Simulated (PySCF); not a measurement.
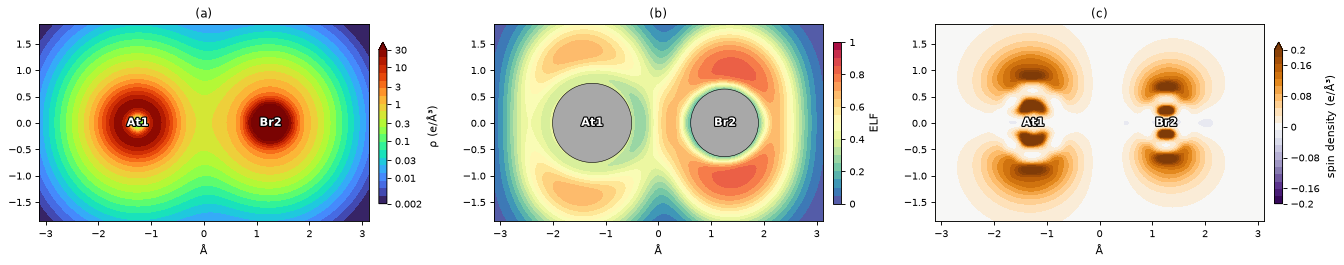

Figure. AtBr (charge +1, doublet). (a) electron density; (b) ELF; (c) spin density (α minus β) on a plane that holds the molecular axis. Grey discs cover the atomic cores in the ELF map.

Core potentials replace the inner electrons of At.

Method: PySCF, PBE0/cc-pVDZ(-PP), non-relativistic Hamiltonian with scalar-relativistic core potentials where named, at a bond length of 2.509 Å.

Question: Read the bonding off the picture.

Answer: Atoms in the plane: At and Br.
At–Br (2.51 Å): ρ at the midpoint is about 0.58 e/Å³; the ELF peaks at about 0.65 between the atoms.
The ELF also peaks beside Br2, away from the bonds: non-bonding electrons, paired or unpaired.
The unpaired spin (1 electron) lies mostly on At1 (about 0.7) and Br2 (about 0.3), in electrons by Hirshfeld's partition.
